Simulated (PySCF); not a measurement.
## Geometry relaxation of GeSiNH5OF

GeSiNH5OF, multiplicity 2, SMILES [NH2][Ge]([O])([F])[SiH3], computed with PBE0-D3(BJ)/def2-SVP geometry optimisation, gas phase (PySCF 2.14.0).

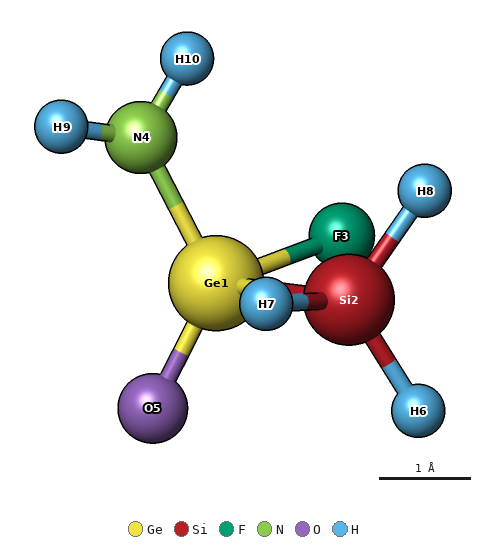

Fig. 1: The input geometry (ball-and-stick view, seen at a tilt; atoms are numbered from 1 in the order of the input). Sticks mark near contacts. Bond lengths as drawn: F–Ge 1.80 Å, Ge–N 1.81 Å, Ge–O 1.56 Å, Ge–Si 2.50 Å, H–N 1.01 to 1.04 Å and H–Si 1.45 to 1.47 Å.

**The input**
```
{"job": {"xc": "PBE0", "basis": "def2-SVP", "d3": "d3bj", "grid": 2, "kind": "geom", "shake": 0.01}, "charge": 0, "multiplicity": 2}
Ge    -0.201974    -1.016784     0.179700
Si     1.410270     0.863440    -0.179033
F     -0.265705    -1.377589    -1.586419
N     -1.850264    -0.284545     0.316157
O      0.437466    -2.028625     1.185352
H      2.695745     0.234378    -0.438911
H      1.387593     1.650083     1.059504
H      0.904055     1.626164    -1.320381
H     -2.200040     0.078004     1.224948
H     -2.275595     0.229891    -0.439443
```

The first line tells a small driver script what to run in PySCF; the rest is the geometry in Å.

Hardware: 1 CPU thread, shared host.

Run as:
```bash
OMP_NUM_THREADS=1 python <driver script> task.json out
```

**Output**
```
step   0  E = -2598.13395597  max force = 0.105702
step   1  E = -2598.15389502  max force = 0.043423
step   2  E = -2598.15852012  max force = 0.025451
step   3  E = -2598.16018754  max force = 0.020574
step   4  E = -2598.16177411  max force = 0.008716
step   5  E = -2598.16268266  max force = 0.003215
step   6  E = -2598.16288228  max force = 0.002347
step   7  E = -2598.16300315  max force = 0.000973
step   8  E = -2598.16303884  max force = 0.000569
step   9  E = -2598.16304791  max force = 0.000416
optimisation converged
```

**Trajectory as extended XYZ (Å, eV, eV/Å), 10 frames, from step=0 to step=9**
```
10
Properties=species:S:1:pos:R:3:forces:R:3 step=0 energy=-70698.82601
Ge   -0.2020   -1.0168    0.1797   -2.8475   3.7745  -5.4354
Si    1.4103    0.8634   -0.1790   -0.3687  -0.4397   0.3760
F    -0.2657   -1.3776   -1.5864    0.1882   0.1089   1.0121
N    -1.8503   -0.2846    0.3162   -0.5780   0.3384   1.5643
O     0.4375   -2.0286    1.1853    2.5343  -3.6362   3.8813
H     2.6957    0.2344   -0.4389    0.5931  -0.2124  -0.1307
H     1.3876    1.6501    1.0595    0.0535   0.2620   0.3505
H     0.9041    1.6262   -1.3204   -0.2212   0.2070  -0.3740
H    -2.2000    0.0780    1.2249    0.5007  -0.4375  -0.8107
H    -2.2756    0.2299   -0.4394    0.1456   0.0352  -0.4334
10
Properties=species:S:1:pos:R:3:forces:R:3 step=1 energy=-70699.36858
Ge   -0.2873   -0.9571    0.0307   -0.0736   2.0319   1.2633
Si    1.4581    0.7798   -0.1278   -0.2211  -0.4782   0.1531
F    -0.4236   -1.4819   -1.5515   -0.1941  -0.9399  -2.2329
N    -1.9053   -0.1975    0.3064    0.0393  -0.4192  -0.1180
O     0.4467   -1.9895    1.1554    0.2832  -0.5179   0.6338
H     2.7772    0.1597   -0.4030    0.1161   0.0591  -0.0401
H     1.4602    1.5693    1.1324    0.0167   0.0613   0.0204
H     0.9634    1.5879   -1.2801    0.0538   0.0709  -0.0087
H    -2.1351    0.1868    1.2075   -0.0586   0.1749   0.2538
H    -2.3129    0.3171   -0.4681    0.0384  -0.0429   0.0753
10
Properties=species:S:1:pos:R:3:forces:R:3 step=2 energy=-70699.49443
Ge   -0.2883   -0.9216    0.0199   -0.2147   0.7942  -1.3087
Si    1.4658    0.7705   -0.1208   -0.0484  -0.2967   0.0263
F    -0.4405   -1.5230   -1.6368    0.0519   0.1160   0.7092
N    -1.9195   -0.2093    0.3157   -0.0234  -0.3062   0.1719
O     0.4375   -1.9518    1.1743    0.1703  -0.4211   0.4491
H     2.7969    0.1616   -0.3886    0.0160   0.0377  -0.0055
H     1.4695    1.5670    1.1383   -0.0101   0.0038   0.0088
H     1.0079    1.6044   -1.2721    0.0378   0.0432   0.0089
H    -2.1387    0.1842    1.2242    0.0345   0.0211  -0.0514
H    -2.3492    0.2924   -0.4523   -0.0138   0.0081  -0.0086
10
Properties=species:S:1:pos:R:3:forces:R:3 step=3 energy=-70699.53980
Ge   -0.2892   -0.8824    0.0068   -0.1506   0.5811  -1.0579
Si    1.4798    0.7653   -0.1252    0.0137  -0.1323   0.0164
F    -0.4514   -1.5136   -1.6271    0.0709   0.0417   0.4608
N    -1.9384   -0.2290    0.3129   -0.0433  -0.2400   0.2638
O     0.4207   -1.9279    1.1761    0.1212  -0.3621   0.3761
H     2.8108    0.1517   -0.3863   -0.0060   0.0091   0.0033
H     1.4850    1.5577    1.1375    0.0006  -0.0004   0.0049
H     1.0551    1.6240   -1.2717    0.0311   0.0302   0.0082
H    -2.1400    0.1642    1.2259   -0.0250   0.0498  -0.0750
H    -2.3910    0.2646   -0.4472   -0.0126   0.0230  -0.0006
10
Properties=species:S:1:pos:R:3:forces:R:3 step=4 energy=-70699.58298
Ge   -0.2879   -0.7248   -0.0402   -0.1396  -0.1985   0.4228
Si    1.5552    0.7654   -0.1543    0.1541   0.4482  -0.0554
F    -0.4915   -1.4711   -1.5858    0.0660  -0.1324  -0.4003
N    -1.9948   -0.2988    0.3404   -0.1985   0.1374   0.0610
O     0.3431   -1.8516    1.1771   -0.0193  -0.0099   0.0098
H     2.8624    0.0955   -0.4026   -0.0723  -0.1175   0.0239
H     1.5981    1.5353    1.1251    0.0086  -0.0438  -0.0025
H     1.2663    1.7164   -1.2727    0.0015  -0.0247   0.0105
H    -2.2879    0.0874    1.2313    0.2446  -0.0358   0.0411
H    -2.5215    0.1209   -0.4165   -0.0451  -0.0230  -0.1108
10
Properties=species:S:1:pos:R:3:forces:R:3 step=5 energy=-70699.60770
Ge   -0.3023   -0.7640   -0.0440    0.0597  -0.0322  -0.1193
Si    1.5310    0.7780   -0.1464   -0.0060   0.1561  -0.0194
F    -0.4605   -1.4960   -1.6127    0.0577  -0.0613  -0.0995
N    -2.0034   -0.2994    0.3239    0.0837  -0.0945   0.1477
O     0.3357   -1.8706    1.1791   -0.0373  -0.0193   0.0113
H     2.8329    0.0946   -0.3790   -0.0278  -0.0617   0.0133
H     1.5577    1.5478    1.1319    0.0129  -0.0175   0.0046
H     1.2358    1.7124   -1.2756    0.0026  -0.0147   0.0083
H    -2.1492    0.1177    1.2357   -0.1653   0.1108  -0.0005
H    -2.5361    0.1541   -0.4111    0.0198   0.0342   0.0534
10
Properties=species:S:1:pos:R:3:forces:R:3 step=6 energy=-70699.61313
Ge   -0.2974   -0.7736   -0.0440    0.0459   0.1207  -0.0497
Si    1.5283    0.7848   -0.1489   -0.0334   0.0406  -0.0053
F    -0.4434   -1.4943   -1.6224   -0.0057  -0.0225   0.0151
N    -1.9923   -0.2905    0.3371   -0.0402  -0.0659   0.0253
O     0.3467   -1.8771    1.1750   -0.0221  -0.0546   0.0200
H     2.8207    0.0843   -0.3842   -0.0081  -0.0228   0.0059
H     1.5610    1.5489    1.1321    0.0133  -0.0067   0.0029
H     1.2279    1.7153   -1.2785    0.0086  -0.0021   0.0025
H    -2.1896    0.1229    1.2420    0.0415   0.0112  -0.0179
H    -2.5205    0.1539   -0.4062    0.0002   0.0020   0.0011
10
Properties=species:S:1:pos:R:3:forces:R:3 step=7 energy=-70699.61642
Ge   -0.2974   -0.7551   -0.0515    0.0465   0.0028   0.0204
Si    1.5323    0.7930   -0.1523   -0.0181   0.0501  -0.0087
F    -0.4420   -1.4907   -1.6224    0.0009  -0.0067  -0.0174
N    -1.9993   -0.3049    0.3406   -0.0292  -0.0334   0.0279
O     0.3302   -1.8732    1.1720   -0.0220  -0.0072  -0.0147
H     2.8138    0.0707   -0.3836   -0.0068  -0.0163   0.0046
H     1.5740    1.5510    1.1321    0.0089  -0.0078   0.0019
H     1.2536    1.7326   -1.2795    0.0034  -0.0047   0.0011
H    -2.1841    0.1177    1.2440    0.0179   0.0160  -0.0096
H    -2.5397    0.1335   -0.3976   -0.0014   0.0072  -0.0055
10
Properties=species:S:1:pos:R:3:forces:R:3 step=8 energy=-70699.61739
Ge   -0.2966   -0.7493   -0.0558    0.0293  -0.0256   0.0192
Si    1.5301    0.8017   -0.1538   -0.0102   0.0102  -0.0035
F    -0.4365   -1.4881   -1.6265   -0.0011   0.0094  -0.0059
N    -2.0020   -0.3150    0.3449   -0.0077  -0.0260   0.0195
O     0.3215   -1.8776    1.1665   -0.0109   0.0077  -0.0214
H     2.8023    0.0621   -0.3831    0.0015   0.0010   0.0003
H     1.5792    1.5537    1.1336    0.0037  -0.0024   0.0013
H     1.2619    1.7444   -1.2801    0.0001  -0.0016  -0.0009
H    -2.1704    0.1197    1.2458   -0.0065   0.0183  -0.0043
H    -2.5479    0.1229   -0.3897    0.0018   0.0089  -0.0044
10
Properties=species:S:1:pos:R:3:forces:R:3 step=9 energy=-70699.61764
Ge   -0.2955   -0.7504   -0.0559    0.0134  -0.0107   0.0092
Si    1.5280    0.8047   -0.1537   -0.0047  -0.0074  -0.0012
F    -0.4355   -1.4851   -1.6287   -0.0028   0.0108  -0.0008
N    -2.0017   -0.3187    0.3478   -0.0038  -0.0214   0.0134
O     0.3216   -1.8835    1.1619   -0.0030   0.0022  -0.0124
H     2.7989    0.0633   -0.3846    0.0033   0.0060  -0.0014
H     1.5801    1.5545    1.1348    0.0006   0.0002   0.0009
H     1.2588    1.7475   -1.2794   -0.0012   0.0005  -0.0006
H    -2.1663    0.1221    1.2466   -0.0056   0.0142  -0.0035
H    -2.5469    0.1201   -0.3871    0.0038   0.0054  -0.0037
```

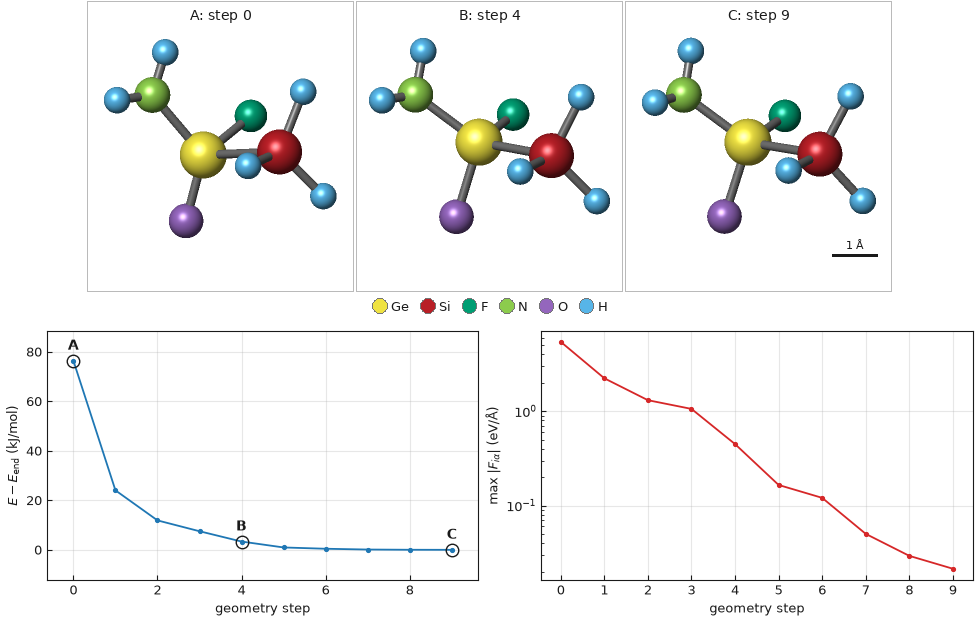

Fig. 2: Frames of the relaxation (ball-and-stick view, seen at a tilt) above the curves, on which the letters mark them (steps are counted from 0).

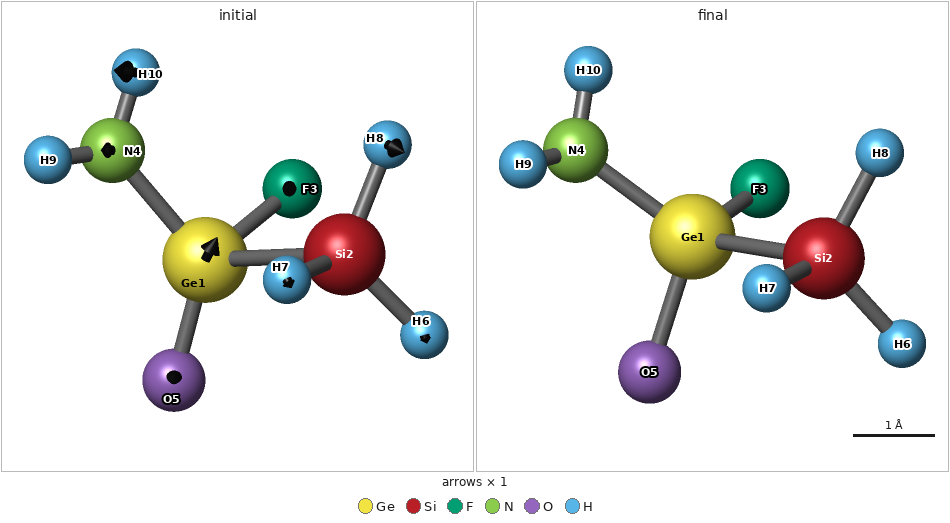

Fig. 3: Before (left) and after (right) the relaxation, at one scale (ball-and-stick view, seen at a tilt). The black arrows give the displacements, at true length. H10 moves most after the best rigid fit: 0.37 Å. Largest moves by element: H 0.37 Å, Ge 0.34 Å, N 0.19 Å, F 0.19 Å, O 0.18 Å, Si 0.08 Å. Distances before and after: Ge1–O5 1.563 → 1.774 Å, Ge1–Si2 2.503 → 2.399 Å, Ge1–F3 1.804 → 1.742 Å, Si2–H6 1.455 → 1.489 Å. Among the angles that change: Si2–Ge1–N4 107.1° → 124.9°, N4–Ge1–O5 125.9° → 109.1°, Si2–Ge1–F3 91.9° → 107.3°. Over 9 geometry steps the energy falls by 76.4 kJ/mol. Largest force component: 5.4 eV/Å at the start, 0.021 eV/Å at the end. (Atoms are counted from 1 in the order of the input.)

**Summary**

| quantity | value |
| --- | --- |
| outcome | converged |
| total energy | −2598.163048 hartree |
| ⟨S²⟩ | 0.754 |
| dipole moment | 3.79 D |
| point group | C1 |
| wall time | 2.7 min |
| peak memory | 0.59 GiB |

Hardware: one thread of Arm Neoverse V1. The machine was shared with other jobs.
